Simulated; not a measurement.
# PtBr4: from a guess to a relaxed structure, part 2 of 3

Aim: relax a trial structure of PtBr4 and see where it ends.

DFT PBE, scalar-relativistic, plane waves, PAW. Earlier steps stand in the parts before.

## 4. A loose first relaxation

File input.yaml:

```yaml
crystal:
  lattice:
    - [5.69940587, 0.0, 0.0]
    - [0.0, 5.69940587, 0.0]
    - [0.0, 0.0, 5.69940587]
  atoms:
    - { symbol: Pt, position: [0.5, 0.5, 0.5], spin: 1.0 }
    - { symbol: Br, position: [0.5, 0.0, 0.0] }
    - { symbol: Br, position: [0.0, 0.5, 0.0] }
    - { symbol: Br, position: [0.0, 0.0, 0.5] }
    - { symbol: Br, position: [0.0, 0.0, 0.0] }
basis:
  ecutwfc: 420
kpoints:
  mp_grid: { grid: [4, 4, 4] }
hamiltonian:
  xc: pbe
scf:
  occupations: { method: gaussian, width: 0.1 }
  lower_state_search: "off"
output:
  forces: true
  stress: true
  eigenvalues: true
  populations: true
magnetization:
  spin_polarized: true
relax:
  adjacent_minimum: "off"
  f_tol: 0.04
  max_steps: 70
  cell: { stress_tol: 0.4 }
```

Run with:

```
$ dft run input.yaml --threads 1 --pin off --max-ram 2048MiB --backend cpu --events-out ev --progress --plain --runs-dir out
```

Standard output:

```text
Warning: RAYON_NUM_THREADS=1 ignored (pool sized by the plan → 1); use --threads N
Engine: dft, aarch64-unknown-linux-gnu
Pseudopotentials: kind: paw
Pseudopotential: Pt, paw, valence charge 18, recommended cutoff 420 eV (normal), Pt.paw
Pseudopotential: Br, paw, valence charge 7, recommended cutoff 420 eV (normal), Br.paw
Functional definition: PBE
  parameter kappa = 0.804
  parameter beta = 0.06672455060314922
  exchange = pbe_x(kappa = kappa, mu = beta*pi^2/3)
  correlation = pbe_c(beta = beta)
Crystal: 5 atoms, lattice volume = 185.135 Å³
Basis set: ecut = 420 eV, 3695 PW (Γ), exchange–correlation on 80×80×80 points (8 copies of the dense FFT grid, shifted against one another)
Bands: 29, of which v1, the nominal top of the filled ones, is band 23 counted from 1 (22 counted from 0)
Symmetry: 48 space group operations
Space group: Pm-3m (ITA 221), of the structure as read, at distance tolerance 5.7e-5 Å
Magnetic group: BNS 221.92 (UNI 1594), of the structure as read, at distance tolerance 5.7e-5 Å
k-points: 10 of 64
Non-local potential: Pt, projectors of the file, l = 0: 3, l = 1: 2, l = 2: 2, l = 3: 1
Non-local potential: Br, projectors of the file, l = 0: 2, l = 1: 2, l = 2: 2
PAW form: soft (Blöchl's): semilocal exchange-correlation on the pseudo side does not see the compensation charge
PAW one-centre angular grid: Pt, 590 points (default); XC on 64 Gauss nodes
PAW one-centre angular grid: Br, 110 points (default); XC on 64 Gauss nodes
Starting moments: Σ|m| = 1 μB on 1 of 5 sites
Initial wavefunctions: pseudopotential atomic-orbital guess
Functional: x = pbe(κ = 0.804, μ = 0.2195149727645171), c = pbe(β = 0.06672455060314922)
SCF iter   1: F=—  HF=-23654.172077 eV  |F-HF|=—  |Δ(HF+E_count)|=         —  Δρ=4.45e-2 (↑2.17e-2 ↓4.45e-2)  dr2=2.31e1  dr2_m=4.65e-1  M=0.201 μB ∫|m|=0.228 μB  β_m=0.30  ethr=3.10e-3  ⟨swp⟩=6.3  Hψ=2537  notcnv=0
preconditioner: auto → Kerker (q_TF=auto, 2.163 Å⁻¹)  [metal: Δε(μ)=0.096 eV  Ē_g=7.726 eV  σ=0.100 eV  W_gap=0.47  n_scr=26 (ndim 8)  ℏωp=16.8 eV  f_vac=0.047  D(μ)=3.27/eV (n_scr^D=18)]
spin=Collinear: Kerker preconditioning applied to the charge; magnetization (m = ρ↑ − ρ↓) channel mixes plain (no charge-response kernel on spin).
SCF iter   2: F=—  HF=-23651.114376 eV  |F-HF|=—  |Δ(HF+E_count)|=    3.06e0  Δρ=2.84e-2 (↑1.57e-2 ↓2.84e-2)  dr2=1.11e1  dr2_m=2.31e-1  M=0.212 μB ∫|m|=0.218 μB  β_m=0.30  ethr=3.10e-3  ⟨swp⟩=3.4  Hψ=1193  notcnv=0  defer=22
SCF iter   3: F=—  HF=-23655.699613 eV  |F-HF|=—  |Δ(HF+E_count)|=    4.59e0  Δρ=1.18e-1 (↑4.08e-2 ↓1.18e-1)  dr2=1.20e2  dr2_m=3.48e0  M=4.305 μB ∫|m|=4.306 μB  β_m=1.00  ethr=3.10e-3  ⟨swp⟩=3.4  Hψ=1384  notcnv=0  defer=9
SCF iter   4: F=—  HF=-23648.928726 eV  |F-HF|=—  |Δ(HF+E_count)|=    6.77e0  Δρ=3.46e-2 (↑3.44e-2 ↓3.46e-2)  dr2=1.35e0  dr2_m=1.92e0  M=2.103 μB ∫|m|=2.200 μB  β_m=0.30  ethr=3.10e-3  ⟨swp⟩=2.9  Hψ=1298  notcnv=0
SCF iter   5: F=—  HF=-23651.664250 eV  |F-HF|=—  |Δ(HF+E_count)|=    2.74e0  Δρ=7.06e-2 (↑1.71e-2 ↓7.06e-2)  dr2=1.77e1  dr2_m=2.80e0  M=0.507 μB ∫|m|=0.635 μB  β_m=0.30  ethr=2.93e-3  ⟨swp⟩=3.0  Hψ=1334  notcnv=0  defer=12
SCF iter   6: F=—  HF=-23650.003359 eV  |F-HF|=—  |Δ(HF+E_count)|=    1.66e0  Δρ=4.69e-2 (↑1.33e-2 ↓4.69e-2)  dr2=8.98e0  dr2_m=1.35e0  M=0.466 μB ∫|m|=0.511 μB  β_m=0.30  ethr=2.93e-3  ⟨swp⟩=2.6  Hψ=1248  notcnv=0  defer=26
SCF iter   7: F=—  HF=-23649.750187 eV  |F-HF|=—  |Δ(HF+E_count)|=   2.53e-1  Δρ=2.89e-2 (↑9.42e-3 ↓2.89e-2)  dr2=2.36e0  dr2_m=5.42e-1  M=0.340 μB ∫|m|=0.416 μB  β_m=0.30  ethr=2.93e-3  ⟨swp⟩=2.0  Hψ=721  notcnv=0  defer=16
SCF iter   8: F=—  HF=-23650.274430 eV  |F-HF|=—  |Δ(HF+E_count)|=   5.24e-1  Δρ=4.31e-2 (↑1.50e-2 ↓4.31e-2)  dr2=1.93e1  dr2_m=5.32e-1  M=2.600 μB ∫|m|=2.601 μB  β_m=1.00  ethr=2.93e-3  ⟨swp⟩=2.1  Hψ=804  notcnv=0  defer=12
SCF iter   9: F=—  HF=-23650.456345 eV  |F-HF|=—  |Δ(HF+E_count)|=   1.82e-1  Δρ=4.66e-2 (↑2.38e-2 ↓4.66e-2)  dr2=2.69e1  dr2_m=3.20e-1  M=3.992 μB ∫|m|=3.993 μB  β_m=1.00  ethr=2.93e-3  ⟨swp⟩=1.0  Hψ=684  notcnv=0  defer=12
SCF iter  10: F=—  HF=-23649.360209 eV  |F-HF|=—  |Δ(HF+E_count)|=    1.10e0  Δρ=3.36e-2 (↑2.90e-2 ↓3.36e-2)  dr2=2.05e1  dr2_m=9.30e-2  M=4.164 μB ∫|m|=4.165 μB  β_m=1.00  ethr=2.93e-3  ⟨swp⟩=2.2  Hψ=868  notcnv=0  defer=11
SCF iter  11: F=—  HF=-23649.892367 eV  |F-HF|=—  |Δ(HF+E_count)|=   5.32e-1  Δρ=3.78e-2 (↑3.17e-2 ↓3.78e-2)  dr2=2.49e1  dr2_m=2.29e-2  M=4.260 μB ∫|m|=4.262 μB  β_m=1.00  ethr=2.93e-3  ⟨swp⟩=1.6  Hψ=720  notcnv=0  defer=10
SCF iter  12: F=—  HF=-23649.278203 eV  |F-HF|=—  |Δ(HF+E_count)|=   6.14e-1  Δρ=6.07e-2 (↑2.63e-2 ↓6.07e-2)  dr2=9.15e0  dr2_m=3.05e0  M=1.139 μB ∫|m|=1.205 μB  β_m=0.30  ethr=2.93e-3  ⟨swp⟩=2.2  Hψ=869  notcnv=0  defer=10
SCF iter  13: F=—  HF=-23649.493024 eV  |F-HF|=—  |Δ(HF+E_count)|=   2.15e-1  Δρ=2.60e-2 (↑2.10e-2 ↓2.60e-2)  dr2=1.06e1  dr2_m=3.33e-2  M=3.289 μB ∫|m|=3.295 μB  β_m=1.00  ethr=2.93e-3  ⟨swp⟩=2.2  Hψ=999  notcnv=0  defer=11
SCF iter  14: F=—  HF=-23649.365722 eV  |F-HF|=—  |Δ(HF+E_count)|=   1.27e-1  Δρ=2.11e-2 (↑2.11e-2 ↓1.38e-2)  dr2=5.83e0  dr2_m=2.36e-2  M=3.193 μB ∫|m|=3.199 μB  β_m=0.30  ethr=2.93e-3  ⟨swp⟩=1.0  Hψ=699  notcnv=0  defer=11
SCF iter  15: F=—  HF=-23649.326691 eV  |F-HF|=—  |Δ(HF+E_count)|=   3.90e-2  Δρ=1.83e-2 (↑1.83e-2 ↓6.44e-3)  dr2=6.41e-1  dr2_m=2.49e-1  M=2.616 μB ∫|m|=2.621 μB  β_m=0.30  ethr=2.93e-3  ⟨swp⟩=1.0  Hψ=594  notcnv=0  defer=11
Mixer restart at iter 15: flushing history
spin-set hold released at iteration 15 (site moments contracting): the magnetisation degrees of freedom join the quasi-Newton model from the next iteration; the mixer history was flushed
SCF iter  16: F=—  HF=-23649.718633 eV  |F-HF|=—  |Δ(HF+E_count)|=   3.92e-1  Δρ=5.10e-2 (↑1.68e-2 ↓5.10e-2)  dr2=9.14e0  dr2_m=1.74e0  M=0.569 μB ∫|m|=0.641 μB  β_m=0.16  ethr=1.39e-3  ⟨swp⟩=1.4  Hψ=593  notcnv=0  defer=11  recentre
SCF iter  17: F=—  HF=-23649.410834 eV  |F-HF|=—  |Δ(HF+E_count)|=   3.08e-1  Δρ=1.96e-2 (↑1.54e-2 ↓1.96e-2)  dr2=1.74e-1  dr2_m=5.14e-1  M=1.914 μB ∫|m|=1.919 μB  β_m=0.09  ethr=1.39e-3  ⟨swp⟩=1.0  Hψ=732  notcnv=0  defer=11
SCF iter  18: F=—  HF=-23649.532404 eV  |F-HF|=—  |Δ(HF+E_count)|=   1.22e-1  Δρ=1.60e-2 (↑1.60e-2 ↓4.22e-3)  dr2=2.22e0  dr2_m=6.23e-2  M=2.638 μB ∫|m|=2.645 μB  β_m=0.07  ethr=3.78e-4  ⟨swp⟩=1.6  Hψ=623  notcnv=0  defer=11  recentre
SCF iter  19: F=—  HF=-23649.586506 eV  |F-HF|=—  |Δ(HF+E_count)|=   5.41e-2  Δρ=3.16e-2 (↑1.34e-2 ↓3.16e-2)  dr2=2.28e0  dr2_m=8.22e-1  M=1.236 μB ∫|m|=1.248 μB  β_m=0.01  ethr=3.78e-4  ⟨swp⟩=1.0  Hψ=672  notcnv=0  defer=11
SCF iter  20: F=—  HF=-23649.602074 eV  |F-HF|=—  |Δ(HF+E_count)|=   1.56e-2  Δρ=1.35e-2 (↑1.35e-2 ↓1.27e-2)  dr2=8.83e-3  dr2_m=2.89e-1  M=2.221 μB ∫|m|=2.230 μB  β_m=0.03  ethr=3.78e-4  ⟨swp⟩=1.4  Hψ=654  notcnv=0  defer=11
SCF iter  21: F=—  HF=-23649.936524 eV  |F-HF|=—  |Δ(HF+E_count)|=   3.34e-1  Δρ=3.79e-2 (↑1.41e-2 ↓3.79e-2)  dr2=5.90e0  dr2_m=9.19e-1  M=0.510 μB ∫|m|=0.587 μB  β_m=0.06  ethr=1.92e-5  ⟨swp⟩=2.0  Hψ=1159  notcnv=0  defer=11
SCF iter  22: F=—  HF=-23649.856623 eV  |F-HF|=—  |Δ(HF+E_count)|=   7.99e-2  Δρ=3.06e-3 (↑3.06e-3 ↓2.89e-3)  dr2=1.32e-2  dr2_m=1.10e-2  M=2.035 μB ∫|m|=2.052 μB  β_m=0.18  ethr=1.92e-5  ⟨swp⟩=3.0  Hψ=1380  notcnv=0  defer=11
SCF iter  23: F=—  HF=-23649.867696 eV  |F-HF|=—  |Δ(HF+E_count)|=   1.11e-2  Δρ=4.33e-3 (↑2.67e-3 ↓4.33e-3)  dr2=2.24e-1  dr2_m=9.17e-3  M=2.364 μB ∫|m|=2.377 μB  β_m=0.24  ethr=1.92e-5  ⟨swp⟩=2.0  Hψ=1013  notcnv=0  defer=12  recentre
SCF iter  24: F=—  HF=-23649.860720 eV  |F-HF|=—  |Δ(HF+E_count)|=   6.98e-3  Δρ=1.60e-3 (↑1.60e-3 ↓6.97e-4)  dr2=3.99e-2  dr2_m=6.13e-4  M=2.192 μB ∫|m|=2.206 μB  β_m=0.39  ethr=1.92e-5  ⟨swp⟩=1.6  Hψ=617  notcnv=0  defer=12
SCF iter  25: F=—  HF=-23649.861174 eV  |F-HF|=—  |Δ(HF+E_count)|=   4.54e-4  Δρ=2.77e-3 (↑7.44e-4 ↓2.77e-3)  dr2=8.52e-2  dr2_m=2.14e-3  M=2.285 μB ∫|m|=2.302 μB  β_m=0.32  ethr=1.92e-5  ⟨swp⟩=2.6  Hψ=936  notcnv=0  defer=12
SCF iter  26: F=—  HF=-23649.859631 eV  |F-HF|=—  |Δ(HF+E_count)|=   1.54e-3  Δρ=3.23e-3 (↑3.78e-4 ↓3.23e-3)  dr2=5.88e-2  dr2_m=5.16e-3  M=2.239 μB ∫|m|=2.256 μB  β_m=0.28  ethr=1.92e-5  ⟨swp⟩=1.4  Hψ=586  notcnv=0  defer=12
SCF iter  27: F=—  HF=-23649.861208 eV  |F-HF|=—  |Δ(HF+E_count)|=   1.58e-3  Δρ=1.03e-3 (↑5.98e-4 ↓1.03e-3)  dr2=6.35e-3  dr2_m=6.59e-4  M=1.968 μB ∫|m|=1.984 μB  β_m=0.60  ethr=1.92e-5  ⟨swp⟩=1.6  Hψ=753  notcnv=0  defer=12
SCF iter  28: F=—  HF=-23649.861195 eV  |F-HF|=—  |Δ(HF+E_count)|=   1.23e-5  Δρ=2.26e-4 (↑1.51e-4 ↓2.26e-4)  dr2=2.60e-4  dr2_m=2.83e-5  M=2.009 μB ∫|m|=2.024 μB  β_m=0.79  ethr=1.38e-5  ⟨swp⟩=1.0  Hψ=724  notcnv=0  defer=12
SCF iter  29: F=—  HF=-23649.861237 eV  |F-HF|=—  |Δ(HF+E_count)|=   4.14e-5  Δρ=5.53e-5 (↑5.21e-5 ↓5.53e-5)  dr2=7.34e-6  dr2_m=2.58e-6  M=2.017 μB ∫|m|=2.033 μB  β_m=0.86  ethr=5.66e-7  ⟨swp⟩=1.6  Hψ=675  notcnv=0  defer=12
SCF iter  30: F=—  HF=-23649.861199 eV  |F-HF|=—  |Δ(HF+E_count)|=   3.75e-5  Δρ=1.58e-5 (↑6.03e-6 ↓1.58e-5)  dr2=7.44e-7  dr2_m=1.23e-7  M=2.018 μB ∫|m|=2.033 μB  β_m=0.93  ethr=1.59e-8  ⟨swp⟩=2.0  Hψ=921  notcnv=0  defer=12
SCF iter  31: F=—  HF=-23649.861200 eV  |F-HF|=—  |Δ(HF+E_count)|=   6.69e-7  Δρ=2.09e-5 (↑9.62e-6 ↓2.09e-5)  dr2=3.21e-6  dr2_m=2.09e-7  M=2.019 μB ∫|m|=2.034 μB  β_m=0.78  ethr=1.62e-9  ⟨swp⟩=2.1  Hψ=881  notcnv=0  defer=12  recentre
SCF iter  32: F=—  HF=-23649.861200 eV  |F-HF|=—  |Δ(HF+E_count)|=   5.26e-8  Δρ=7.37e-6 (↑3.37e-6 ↓7.37e-6)  dr2=3.66e-7  dr2_m=2.79e-8  M=2.017 μB ∫|m|=2.032 μB  β_m=0.70  ethr=1.62e-9  ⟨swp⟩=1.0  Hψ=564  notcnv=0  defer=12
iter 33 did not close the SCF: its close was put off for a magnetic moment that had not settled (scf_convergence_deferred on its scf_iter line)
SCF iter  33: F=-23649.861200 eV  HF=-23649.861200 eV  |F-HF|=2.66e-8  |Δ(HF+E_count)|=   2.14e-9  Δρ=2.17e-6 (↑9.32e-7 ↓2.17e-6)  dr2=3.07e-8  dr2_m=2.29e-9  M=2.017 μB ∫|m|=2.033 μB  β_m=0.85  ethr=2.17e-10  ⟨swp⟩=5.4  Hψ=2022  notcnv=0
SCF iter  34: F=-23649.861200 eV  HF=-23649.861200 eV  |F-HF|=3.64e-12  |Δ(HF+E_count)|=  2.76e-10  Δρ=7.51e-8 (↑7.19e-8 ↓7.51e-8)  dr2=6.03e-11  dr2_m=1.49e-12  M=2.017 μB ∫|m|=2.033 μB  ethr=6.67e-11  ⟨swp⟩=1.5  Hψ=1263  notcnv=0
SCF 1 converged in 34 iterations: F = -23649.861200 eV  dr2 = 6.03e-11
relax step   1: F+E_penalty+E_count = -23649.86119982 eV  Δ(F+E_penalty+E_count) = +0.000e0 eV  max|allowed force component| = 2.304e-28 eV/Å  Δτ_max = 0.0000 Å  P = -1.702 GPa  Ω = 185.135 Å³  (34 SCF iters, dr2 threshold 1.00e-7 eV, accepted)
[... 19 lines left out ...]
relax step   2: F+E_penalty+E_count = -23649.93379298 eV  Δ(F+E_penalty+E_count) = -7.259e-2 eV  max|allowed force component| = 7.350e-30 eV/Å  Δτ_max = 0.0000 Å  P = -1.141 GPa  Ω = 177.088 Å³  energy of the carried Pulay correction = +5.315e-4 eV  (11 SCF iters, dr2 threshold 5.00e-7 eV, accepted)
[... 21 lines left out ...]
relax step   3: F+E_penalty+E_count = -23649.97619157 eV  Δ(F+E_penalty+E_count) = -4.240e-2 eV  max|allowed force component| = 2.106e-29 eV/Å  Δτ_max = 0.0000 Å  P = +0.337 GPa  Ω = 162.712 Å³  energy of the carried Pulay correction = +1.542e-3 eV  (14 SCF iters, dr2 threshold 5.00e-7 eV, accepted)
[... 11 lines left out ...]
relax step   4: F+E_penalty+E_count = -23649.97418530 eV  Δ(F+E_penalty+E_count) = +2.006e-3 eV  max|allowed force component| = 2.353e-29 eV/Å  Δτ_max = 0.0000 Å  P = +0.341 GPa  Ω = 162.712 Å³  stress off target by 3.41e-1 GPa  SCF on the basis re-selected at this cell (its energy is not comparable with the rows above)  (6 SCF iters)
basis re-selected at this cell: Δ(F+E_penalty+E_count) = +2.006e-3 eV, ΔP = +0.004 GPa vs the last step (what re-selecting the basis moved, of the pressure what is left beyond the Pulay correction that the steps carried, after the strain that the cell walked since its last selection, with what the two solves' SCF thresholds leave and, on support functions, any second-order correction that the steps lacked; it is no measure of the basis error at this ecutwfc). This SCF's stress stands 3.41e-1 GPa from its target on what of the cell is left free (relax.cell.stress_tol is 4.00e-1 GPa) and its largest allowed force component is 2.35e-29 eV/Å (relax.f_tol is 4.00e-2 eV/Å): within both
SCF converged after 6 iterations
Magnetization: 1.7641 μB (23.8821 up, 22.1179 down)
Absolute magnetization: 1.7693 μB (∫|ρ↑−ρ↓|, with the PAW one-centre terms)
Spin contamination: 0.0027 ħ² per cell (⟨S²⟩ above its minimum at these occupations)
Per-site moments (μB) at R_I (Å): [(0.6725548374047852, 1.5923874899161252), (0.178488081088558, 1.1259879923963174), (0.17848808108855807, 1.1259879923963174), (0.1784880810885581, 1.1259879923963174), (0.3671580877460286, 1.1259879923963174)]
Free energy (F): -23649.974185 eV
Harris-Foulkes:  -23649.974185 eV  (|F-HF|=5.57e-10)
Internal energy: -23649.897176 eV  (E = F + TS)
E sigma→0 (E₀):  -23649.935681 eV
Entropy (-TS):   -0.077009 eV (-15.402 meV/atom)
Fermi energy:    3.655554 eV
--- Per-component energies (eV) ---
  E_band       = -504.076248
  E_kinetic    = 1165.212893
  E_local      = -3871.925703  (includes V_loc(G=0)·N_el)
  E_nonlocal   = 487.216970
  E_hartree    = 1376.890807
  E_xc         = -1307.440349
  E_vxc        = -700.996410  (∫ρ·V_xc dr)
  E_paw        = -18443.730013  (= ΣΔE_a)
  E_vpaw       = -337.366513  (= ΣTr[D̂ρ^β])
  E_aug_tail   = 0.000201  (compensation charges beyond the density's cutoff)
  E_ewald      = -3056.121981
  E_smearing   = -0.077009  (= −TS)
  E_closure    = -0.000000  (closes the sum)
  Σ components = -23649.974185   (vs F -23649.974185, Δ=0.00e0)
--- Forces (eV/Å), atoms counted from 1 ---
  atom   1  Pt     0.00000000    -0.00000000     0.00000000
  atom   2  Br    -0.00000000    -0.00000000     0.00000000
  atom   3  Br    -0.00000000     0.00000000     0.00000000
  atom   4  Br     0.00000000    -0.00000000     0.00000000
  atom   5  Br    -0.00000000    -0.00000000    -0.00000000
  max |Σ_I F_I| component: 2.96e-29 eV/Å
--- Stress (GPa, compression-positive) ---
        0.341359       0.000000      -0.000000
        0.000000       0.341359      -0.000000
       -0.000000      -0.000000       0.341359
  P = ⅓ Tr σ = 0.3414 GPa (3.414 kbar)
--- Band table (eV; the first three rows and the last of 20) ---
  k-point 0 ↑: bands = ["-92.2450", "-46.6276", "-46.6276", "-46.6276", "-13.5740", "-10.6166", "-10.6166", "-9.8045", "-2.7922", "-2.7922", "-2.7922", "1.8023", "1.8023", "1.8023", "1.9132", "1.9132", "1.9132", "2.9557", "2.9557", "2.9557", "3.0529", "3.0529", "3.2945", "5.1903", "5.1903", "5.1903", "9.8329", "9.8329", "9.8329"]
[... 3 lines left out ...]
--- Relaxed structure (3 steps of the walk, 3 accepted, 1 SCFs on fresh bases) ---
  F+E_penalty+E_count = -23649.97418530 eV   max|allowed force component| = 2.353e-29 eV/Å   (the final SCF, on the basis selected at the relaxed cell)
  cell:  # Å, volume = 162.7119 Å³
    - [5.459335720709417, 6.098778157226247e-33, 1.5407439555097887e-33]
    - [1.0207428705252347e-32, 5.459335720709417, 0.0]
    - [1.5407439555097887e-33, 0.0, 5.459335720709417]
  atoms:
    - { symbol: Pt, position: [0.5, 0.5, 0.5] }
    - { symbol: Br, position: [0.5, 7.497548273787985e-36, -2.111985428933709e-37] }
    - { symbol: Br, position: [-5.631961114769773e-37, 0.5, -5.631961144847522e-37] }
    - { symbol: Br, position: [-6.195157256017158e-36, -9.503934431143929e-37, 0.5] }
    - { symbol: Br, position: [-3.3791766838392666e-36, 4.8575664871497754e-36, 1.1967917432058255e-36] }
--- Löwdin populations: 5 sites ---
  site symbol       q [e]    m [muB]
     0     Pt     17.7030     0.6819
     1     Br      7.1809     0.2191
     2     Br      7.1809     0.2191
     3     Br      7.1809     0.2191
     4     Br      6.5952     0.4071
  spilling = 0.003459 (of n_electrons = 46.000000)
```

Run time: 38 s. Hardware: 1 thread of Arm Neoverse V2, shared host; peak memory 0.45 GiB.

Step by step:

| step | E - E(step 1) (eV/cell) | largest force component (eV/Å) | pressure (GPa) | volume (Å³) |
| --- | --- | --- | --- | --- |
| 1 | 0.0000 | 0.0000 | -1.70 | 185.14 |
| 2 | -0.0726 | 0.0000 | -1.14 | 177.09 |
| 3 | -0.1150 | 0.0000 | 0.34 | 162.71 |
| 4 | -0.1130 | 0.0000 | 0.34 | 162.71 |

Step 1 is the start. Step 4 repeats the geometry before it on a plane-wave basis chosen anew for that cell, so its energy need not be comparable with the rows above.

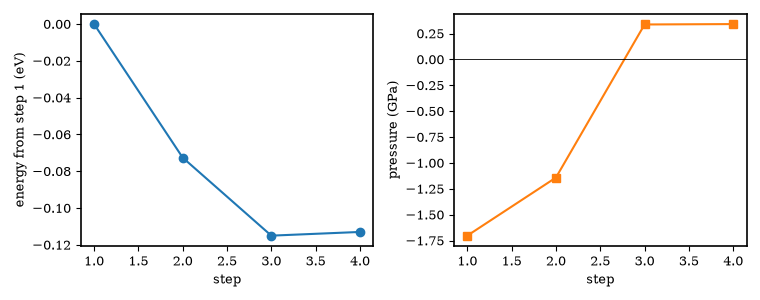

Energy and pressure along the relaxation.

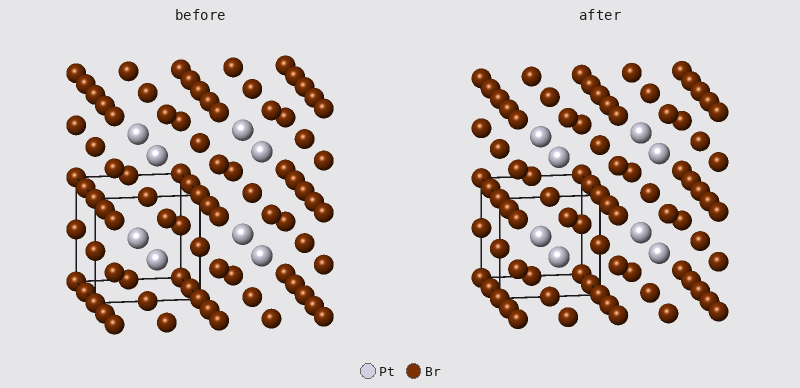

The structure before (left) and after (right) the relaxation, drawn at the same scale.

|  | before | after | change |
| --- | --- | --- | --- |
| a (Å) | 5.699 | 5.459 | -4.2 % |
| b (Å) | 5.699 | 5.459 | -4.2 % |
| c (Å) | 5.699 | 5.459 | -4.2 % |
| volume (Å³/atom) | 37.03 | 32.54 | -12.1 % |
| shortest distance (Å) | 2.850 | 2.730 | -4.2 % |
| space group (0.01 Å) | Pm-3m | Pm-3m | same |

Forces and stress were held to the start's 48 operations: a distortion of lower symmetry was not tested.

Site by site:

```
atom  moment in the atom's sphere (μB)  Löwdin electrons
 Pt1                              0.67             17.70
 Br2                              0.18              7.18
 Br3                              0.18              7.18
 Br4                              0.18              7.18
 Br5                              0.37              6.60
```

The Löwdin counts miss 0.16 of the 46 electrons, which the atomic orbitals do not span, so they are no charges.

(Part 2 of 3 ends here.)
